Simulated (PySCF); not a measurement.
# C5H8O2: a tour of settings

Aim: see how C5H8O2 (`CO/C=C\CC=O`) answers to the choice of functional, basis, grid and SCF options, and what happens with inputs that are wrong on purpose.

Programs: PySCF 2.14.0, with density-fitted response routines of our own. Each step states its level of theory. These are calculated values for one molecule in the gas phase, unless marked as measured. Atoms are numbered from 0 throughout.

## 1. Starting geometry

15 atoms, charge 0, multiplicity 1; geometry from: GFN2-xTB.

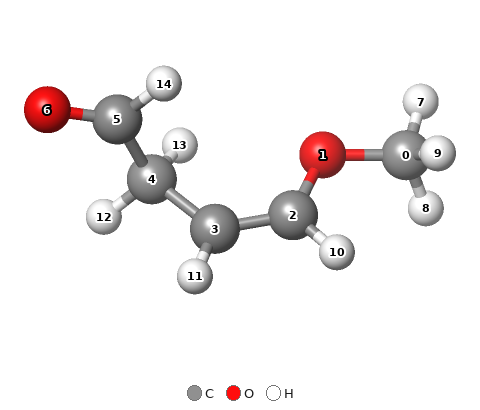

As it starts; carbon grey, oxygen red, hydrogen white, atoms numbered.

## 2. Spin-spin couplings: WP04/IGLO-II

Job settings and geometry (Å):

```
{"job": {"kind": "j", "xc": "WP04", "basis": "IGLO-II", "grid": 3}, "charge": 0, "multiplicity": 1}
C     -2.385121    -0.639616     0.858065
O     -1.060215    -0.244352     0.595915
C     -0.584276    -0.564577    -0.638192
C      0.690526    -0.408116    -0.975602
C      1.730801     0.141158    -0.045820
C      1.981514     1.593359    -0.345621
O      3.054290     2.090800    -0.537426
H     -2.632490    -0.255213     1.845879
H     -2.481632    -1.730431     0.860506
H     -3.079288    -0.221171     0.121787
H     -1.308682    -0.962498    -1.340485
H      1.003487    -0.651924    -1.977045
H      2.666566    -0.414626    -0.124576
H      1.348928     0.082108     0.976372
H      1.051178     2.193089    -0.385154
```

With the program's defaults for keys left out, this is: WP04/IGLO-II indirect spin-spin coupling, non-relativistic, gas phase.

Started as:

```sh
OMP_NUM_THREADS=1 python probes_run.py task.json out
```

The driver reads the jobs from task.json and runs them one after another.

Standard output:

```text
coarse grid: 12568 points
cycle   1  E = -353.3869166792  dE =  9.647e-01  |g| = 1.313e+00  |ddm| = 3.005e+00
cycle   2  E = -352.2646840934  dE =  1.122e+00  |g| = 2.668e+00  |ddm| = 3.700e+00
cycle   3  E = -353.6481294836  dE = -1.383e+00  |g| = 4.452e-01  |ddm| = 3.203e+00
cycle   4  E = -353.6850751933  dE = -3.695e-02  |g| = 2.048e-01  |ddm| = 4.037e-01
cycle   5  E = -353.6926993334  dE = -7.624e-03  |g| = 7.136e-02  |ddm| = 1.458e-01
cycle   6  E = -353.6937573565  dE = -1.058e-03  |g| = 1.617e-02  |ddm| = 4.763e-02
cycle   7  E = -353.6938029377  dE = -4.558e-05  |g| = 8.945e-03  |ddm| = 1.508e-02
cycle   8  E = -353.6938189085  dE = -1.597e-05  |g| = 1.718e-03  |ddm| = 6.378e-03
cycle   9  E = -353.6938194662  dE = -5.577e-07  |g| = 6.457e-04  |ddm| = 1.700e-03
final grid: 177224 points
cycle  10  E = -353.6917708870  dE = -9.929e-05  |g| = 1.052e-02  |ddm| = 3.423e-02
cycle  11  E = -353.6917220777  dE =  4.881e-05  |g| = 1.921e-02  |ddm| = 1.442e-02
cycle  12  E = -353.6917884206  dE = -6.634e-05  |g| = 4.002e-03  |ddm| = 1.186e-02
cycle  13  E = -353.6917914889  dE = -3.068e-06  |g| = 6.368e-04  |ddm| = 2.537e-03
cycle  14  E = -353.6917915311  dE = -4.215e-08  |g| = 3.941e-04  |ddm| = 5.567e-04
cycle  15  E = -353.6917915604  dE = -2.931e-08  |g| = 5.074e-05  |ddm| = 2.633e-04
cycle  16  E = -353.6917915607  dE = -3.295e-10  |g| = 3.039e-05  |ddm| = 5.369e-05
converged SCF energy = -353.6917915607

Indirect spin-spin couplings (Hz)
  i      j    bonds     total        FC       PSO       DSO        SD
  0 C    1 O    1     26.416    27.421    -0.894    -0.110         -
  0 C    2 C    2     -1.608    -1.306    -0.255    -0.047         -
  0 C    3 C    3      4.217     4.193     0.127    -0.104         -
  0 C    7 H    1    154.004   153.319    -0.014     0.700         -
  0 C    8 H    1    149.161   148.414     0.016     0.731         -
  0 C    9 H    1    147.940   147.182     0.021     0.737         -
  0 C   10 H    3      6.200     6.196    -0.087     0.092         -
  0 C   11 H    4      0.456     0.479     0.342    -0.365         -
  1 O    2 C    1     31.793    27.792     4.138    -0.136         -
  1 O    3 C    2     -8.425    -9.876     1.438     0.012         -
  1 O    4 C    3     -1.873    -2.087     0.239    -0.025         -
  1 O    5 C    4     -0.484    -0.417    -0.051    -0.016         -
  1 O    7 H    2    -13.433   -12.815    -0.692     0.074         -
  1 O    8 H    2     -2.186    -1.672    -0.666     0.151         -
  1 O    9 H    2     -1.748    -1.220    -0.684     0.156         -
  1 O   10 H    2     -1.442    -1.612    -0.031     0.201         -
  1 O   11 H    3     -7.219    -7.598     0.095     0.283         -
  1 O   12 H    4     -0.312    -0.409    -0.026     0.123         -
  2 C    3 C    1     94.464   103.288    -9.063     0.240         -
  2 C    4 C    2     -2.773    -2.492    -0.276    -0.005         -
  2 C    5 C    3      3.993     3.950     0.039     0.004         -
  2 C    7 H    3     12.938    13.034     0.521    -0.617         -
  2 C    8 H    3      1.348     1.447    -0.049    -0.050         -
  2 C    9 H    3      2.915     3.029    -0.108    -0.005         -
  2 C   10 H    1    188.464   187.674    -0.289     1.079         -
  2 C   11 H    2      7.837     9.411    -1.252    -0.321         -
  2 C   12 H    3      6.582     6.609     0.344    -0.371         -
  2 C   13 H    3      5.978     6.390    -0.521     0.109         -
  3 C    4 C    1     43.327    44.249    -1.161     0.240         -
  3 C    5 C    2     -3.898    -3.709    -0.257     0.068         -
  3 C    6 O    3     -0.931    -0.846    -0.119     0.035         -
  3 C    7 H    4      0.517     0.568     0.331    -0.382         -
  3 C   10 H    2      7.108     8.431    -0.927    -0.396         -
  3 C   11 H    1    178.413   177.194     0.298     0.921         -
  3 C   12 H    2     -6.040    -5.982     0.028    -0.086         -
  3 C   13 H    2     -9.440    -9.329    -0.077    -0.034         -
  3 C   14 H    3      0.609     0.543    -0.096     0.162         -
  4 C    5 C    1     41.246    43.137    -2.150     0.258         -
  4 C    6 O    2      0.307    -1.703     1.969     0.042         -
  4 C    8 H    5     -0.181    -0.150     0.143    -0.174         -
  4 C   10 H    3      6.731     6.870     0.313    -0.453         -
  4 C   11 H    2      1.921     2.064     0.072    -0.214         -
  4 C   12 H    1    144.641   143.199     0.523     0.919         -
  4 C   13 H    1    136.319   134.727     0.611     0.980         -
  4 C   14 H    2     25.328    25.632    -0.174    -0.129         -
  5 C    6 O    1     41.719    21.104    20.664    -0.049         -
  5 C    8 H    6      0.261     0.284     0.134    -0.157         -
  5 C    9 H    6      0.244     0.265     0.055    -0.077         -
  5 C   10 H    4     -2.878    -2.854     0.181    -0.205         -
  5 C   11 H    3      2.009     1.986     0.011     0.013         -
  5 C   12 H    2     -8.951    -8.570    -0.317    -0.064         -
  5 C   13 H    2     -7.409    -7.370    -0.115     0.077         -
  5 C   14 H    1    182.784   183.010    -1.291     1.064         -
  6 O   12 H    3     -0.998    -1.636     0.598     0.040         -
  6 O   13 H    3     -1.600    -1.955     0.116     0.239         -
  6 O   14 H    2     -3.211    -6.494     2.875     0.408         -
  7 H    8 H    2    -14.107   -13.907     2.486    -2.686         -
  7 H    9 H    2    -14.443   -14.240     2.477    -2.681         -
  7 H   10 H    4     -0.623    -0.453     1.874    -2.045         -
  8 H    9 H    2    -10.574   -10.412     2.410    -2.573         -
  8 H   11 H    5     -0.579    -0.458     0.842    -0.963         -
  9 H   11 H    5     -0.551    -0.433     0.831    -0.949         -
  9 H   12 H    6      0.231     0.336     1.006    -1.111         -
 10 H   11 H    3      7.178     7.511    -0.048    -0.286         -
 10 H   12 H    4     -1.613    -1.478     1.490    -1.624         -
 10 H   13 H    4     -1.349    -1.100     1.544    -1.793         -
 11 H   12 H    3      5.705     5.762     0.180    -0.237         -
 11 H   13 H    3     10.159    10.323     2.579    -2.742         -
 11 H   14 H    4     -0.182    -0.108     0.605    -0.678         -
 12 H   13 H    2    -15.752   -15.754     2.144    -2.142         -
 12 H   14 H    3      6.291     6.517     2.585    -2.811         -
 13 H   14 H    3      0.068     0.106     0.281    -0.319         -
```

Wall time 39 s (1 thread of Intel Xeon at 2.60GHz, shared host); peak memory 0.82 GiB.

Couplings of 1 Hz or more over one to four bonds, nine at most for each number, with means over like pairs (isotopes 13C, 1H, 17O):

| pair | bonds | J (Hz) | Fermi contact (Hz) | dihedral (°) |
| --- | --- | --- | --- | --- |
| C2–H10 | 1 | 188.5 | 187.7 | – |
| C5–H14 | 1 | 182.8 | 183.0 | – |
| C3–H11 | 1 | 178.4 | 177.2 | – |
| C0–H7 | 1 | 150.4 | 149.6 | – |
| C4–H12 | 1 | 140.5 | 139.0 | – |
| C2–C3 | 1 | 94.5 | 103.3 | – |
| C3–C4 | 1 | 43.3 | 44.2 | – |
| C5–O6 | 1 | 41.7 | 21.1 | – |
| C4–C5 | 1 | 41.2 | 43.1 | – |
| C4–H14 | 2 | 25.3 | 25.6 | – |
| H12–H13 | 2 | -15.8 | -15.8 | – |
| H7–H8 | 2 | -13.0 | -12.9 | – |
| O1–C3 | 2 | -8.4 | -9.9 | – |
| C5–H12 | 2 | -8.2 | -8.0 | – |
| C2–H11 | 2 | 7.8 | 9.4 | – |
| C3–H12 | 2 | -7.7 | -7.7 | – |
| C3–H10 | 2 | 7.1 | 8.4 | – |
| O1–H7 | 2 | -5.8 | -5.2 | – |
| H11–H12 | 3 | 7.9 | 8.0 | – |
| O1–H11 | 3 | -7.2 | -7.6 | -178 |
| H10–H11 | 3 | 7.2 | 7.5 | 2 |
| C4–H10 | 3 | 6.7 | 6.9 | 180 |
| C2–H12 | 3 | 6.3 | 6.5 | – |
| C0–H10 | 3 | 6.2 | 6.2 | 8 |
| C2–H7 | 3 | 5.7 | 5.8 | – |
| C0–C3 | 3 | 4.2 | 4.2 | -171 |
| C2–C5 | 3 | 4.0 | 4.0 | -100 |
| C5–H10 | 4 | -2.9 | -2.9 | – |
| H10–H12 | 4 | -1.5 | -1.3 | – |

Means hide unlike values in this fixed geometry: O1–H7 from -13.4 to -1.7 Hz; H11–H12 from 5.7 to 10.2 Hz; C2–H7 from 1.3 to 12.9 Hz. They hold only if the pairs exchange fast.

The spin-dipole term was not solved, so all couplings lack that part.

The response was solved for the nuclei of C, H alone, so couplings that need other nuclei can be missing.

Quadrupole couplings from the field gradients of the same density:

| atom | isotope | eQq/h (MHz) | η |
| --- | --- | --- | --- |
| O6 | 17O | 12.8 | 0.46 |
| O1 | 17O | -12.0 | 0.75 |

## 3. Shielding tensors: PBE0/6-31G

Settings changed since step 2:

```diff
@@ -1,2 +1,2 @@
-{"job": {"kind": "j", "xc": "WP04", "basis": "IGLO-II", "grid": 3}, "charge": 0, "multiplicity": 1}
+{"job": {"kind": "nmr", "xc": "PBE0", "basis": "6-31G", "pop": false, "scf": {"level_shift": 0.9, "max_cycle": 79}}, "charge": 0, "multiplicity": 1}
 C     -2.385121    -0.639616     0.858065
```

With the program's defaults for keys left out, this is: GIAO PBE0/6-31G NMR shielding, non-relativistic, gas phase.

Standard output:

```text
final grid: 121432 points
cycle   1  E = -344.8710944247  dE =  1.343e+00  |g| = 1.156e+00  |ddm| = 3.495e+00
cycle   2  E = -345.1784003682  dE = -3.073e-01  |g| = 4.886e-01  |ddm| = 1.281e+00
cycle   3  E = -345.2194232551  dE = -4.102e-02  |g| = 2.093e-01  |ddm| = 3.527e-01
cycle   4  E = -345.2282883211  dE = -8.865e-03  |g| = 9.430e-02  |ddm| = 1.664e-01
cycle   5  E = -345.2304531960  dE = -2.165e-03  |g| = 3.883e-02  |ddm| = 9.065e-02
cycle   6  E = -345.2309930657  dE = -5.399e-04  |g| = 1.972e-02  |ddm| = 5.386e-02
cycle   7  E = -345.2311800058  dE = -1.869e-04  |g| = 1.119e-02  |ddm| = 3.588e-02
cycle   8  E = -345.2312549519  dE = -7.495e-05  |g| = 7.076e-03  |ddm| = 2.459e-02
cycle   9  E = -345.2312874709  dE = -3.252e-05  |g| = 4.894e-03  |ddm| = 1.633e-02
cycle  10  E = -345.2313028987  dE = -1.543e-05  |g| = 3.535e-03  |ddm| = 1.094e-02
cycle  11  E = -345.2313103426  dE = -7.444e-06  |g| = 2.620e-03  |ddm| = 7.350e-03
cycle  12  E = -345.2313140209  dE = -3.678e-06  |g| = 2.017e-03  |ddm| = 4.922e-03
cycle  13  E = -345.2313159697  dE = -1.949e-06  |g| = 1.503e-03  |ddm| = 3.292e-03
cycle  14  E = -345.2313169863  dE = -1.017e-06  |g| = 1.124e-03  |ddm| = 2.192e-03
cycle  15  E = -345.2313175282  dE = -5.419e-07  |g| = 8.473e-04  |ddm| = 1.513e-03
cycle  16  E = -345.2313178236  dE = -2.953e-07  |g| = 6.317e-04  |ddm| = 1.041e-03
cycle  17  E = -345.2313179861  dE = -1.625e-07  |g| = 4.789e-04  |ddm| = 7.418e-04
cycle  18  E = -345.2313180788  dE = -9.275e-08  |g| = 3.630e-04  |ddm| = 5.234e-04
cycle  19  E = -345.2313181322  dE = -5.343e-08  |g| = 2.768e-04  |ddm| = 3.822e-04
cycle  20  E = -345.2313181631  dE = -3.090e-08  |g| = 2.128e-04  |ddm| = 2.753e-04
cycle  21  E = -345.2313181814  dE = -1.825e-08  |g| = 1.633e-04  |ddm| = 2.086e-04
cycle  22  E = -345.2313181925  dE = -1.114e-08  |g| = 1.246e-04  |ddm| = 1.602e-04
cycle  23  E = -345.2313181992  dE = -6.636e-09  |g| = 9.685e-05  |ddm| = 1.199e-04
cycle  24  E = -345.2313182033  dE = -4.111e-09  |g| = 7.562e-05  |ddm| = 9.347e-05
cycle  25  E = -345.2313182058  dE = -2.538e-09  |g| = 5.901e-05  |ddm| = 7.256e-05
cycle  26  E = -345.2313182074  dE = -1.583e-09  |g| = 4.568e-05  |ddm| = 5.664e-05
cycle  27  E = -345.2313182084  dE = -9.935e-10  |g| = 3.561e-05  |ddm| = 4.507e-05
cycle  28  E = -345.2313182090  dE = -6.005e-10  |g| = 2.860e-05  |ddm| = 3.490e-05
level shift removed, Fock matrix diagonalised once more
converged SCF energy = -345.2313182090

GIAO shielding tensors (ppm)
atom      isotropic    diamagn.    paramagn.     s11        s22        s33       span
  0 C      144.285     242.096     -97.811    114.807    119.720    198.328     83.521
  1 O      246.741     399.527    -152.786    139.847    283.979    316.398    176.551
  2 C       56.087     252.865    -196.778    -31.152     88.210    111.204    142.356
  3 C      103.835     255.161    -151.326     14.745    124.244    172.517    157.773
  4 C      158.794     249.831     -91.037    128.941    150.700    196.741     67.800
  5 C        7.178     252.608    -245.430    -80.211     -8.110    109.856    190.067
  6 O     -341.592     386.836    -728.428   -974.183   -414.295    363.701   1337.884
  7 H       28.738      28.461       0.277     24.775     26.900     34.538      9.764
  8 H       29.145      28.013       1.132     25.198     27.198     35.039      9.841
  9 H       29.133      28.107       1.026     25.380     27.294     34.725      9.345
 10 H       26.527      29.899      -3.371     24.474     26.245     28.863      4.389
 11 H       28.128      30.731      -2.602     25.411     29.113     29.861      4.450
 12 H       30.299      31.811      -1.512     26.846     29.121     34.930      8.084
 13 H       28.916      30.873      -1.957     24.361     30.723     31.666      7.305
 14 H       22.422      28.524      -6.102     19.641     21.710     25.913      6.272
```

It took 22 s on 1 thread of Intel Xeon at 2.60GHz, shared host; peak memory 0.51 GiB.

Despite a large level shift, the SCF converged in 28 cycles.

Shifts follow as δ = σ(reference) − σ, with reference shieldings (ppm) from runs at the same level and on the same kind of geometry: ¹H TMS 33.07, ¹³C TMS 201.7, ¹⁷O H2O 321.1. The references are single molecules in the gas phase, so shifts against H2O, NH3, PH3, H3PO4 or CFCl3 are not on the usual liquid scales and can be off by tens of ppm. Atoms listed in one row are averaged.

| atoms | environment | σ (ppm) | δ (ppm) |
| --- | --- | --- | --- |
| C5 | aldehyde carbonyl carbon | 7.2 | 194.6 |
| C2 | alkene carbon bearing oxygen | 56.1 | 145.6 |
| C3 | β carbon of an enol-ether or enamine type C=C | 103.8 | 97.9 |
| C0 | methyl carbon bonded to O | 144.3 | 57.4 |
| C4 | sp3 CH2 α to a carbonyl | 158.8 | 42.9 |
| H14 | hydrogen on an aldehyde carbonyl carbon | 22.42 | 10.65 |
| H10 | hydrogen on an alkene carbon bearing oxygen | 26.53 | 6.54 |
| H11 | hydrogen on a β carbon of an enol-ether or enamine type C=C | 28.13 | 4.94 |
| H7, H8, H9 | hydrogen on a methyl carbon bonded to O | 29.01 | 4.06 |
| H12, H13 | hydrogen on an sp3 CH2 α to a carbonyl | 29.61 | 3.46 |
| O6 | aldehyde oxygen | -341.6 | 662.7 |
| O1 | ether oxygen | 246.7 | 74.3 |

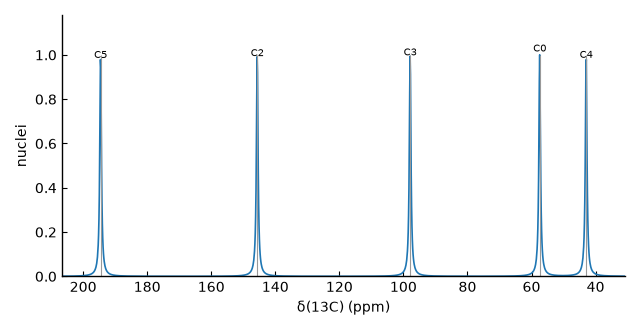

¹³C lines at the computed shifts, without couplings. Lines are broadened to a width of 0.61 ppm (Lorentzian).

Orbitals, density, ELF and potential are computed afterwards from the orbital file.

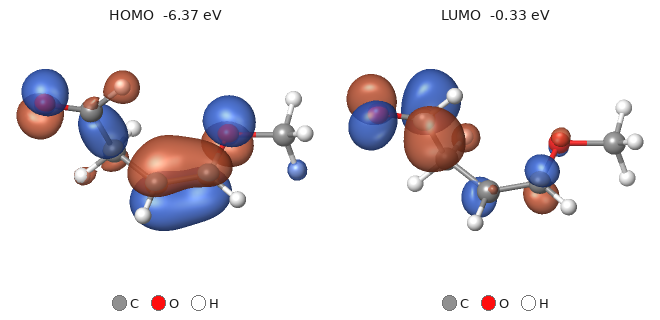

Frontier orbitals at PBE0/6-31G; each surface holds 70 % of the orbital's density, blue and red mark the sign.

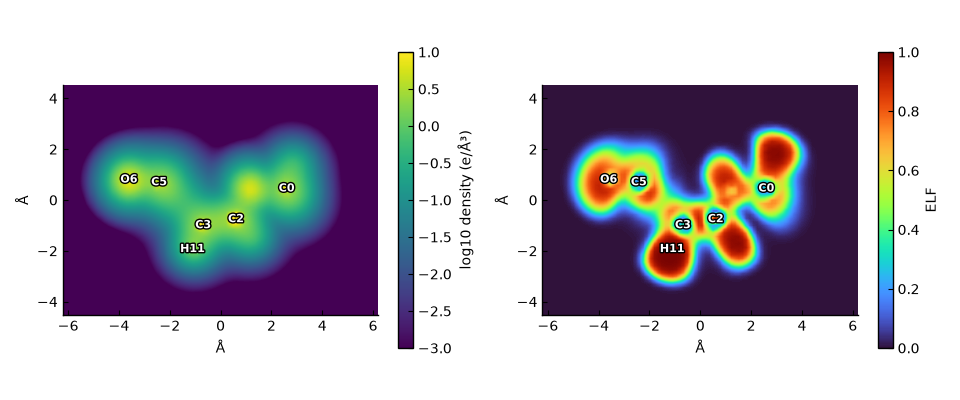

Density (left) and ELF (right) in a plane through or near 6 of the atoms.

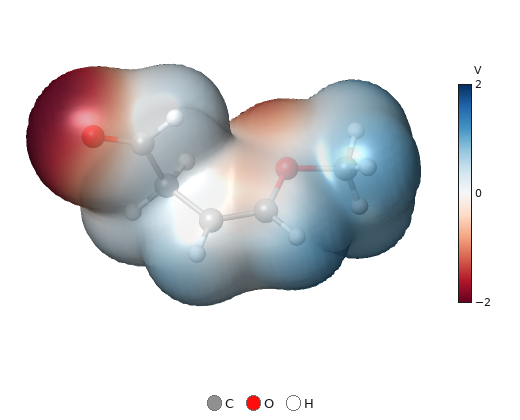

The potential that a unit positive charge feels on the 0.002 e/bohr³ surface, from -2.00 V near O6 to 1.25 V near H10.

(Continued in part 2 of 2.)
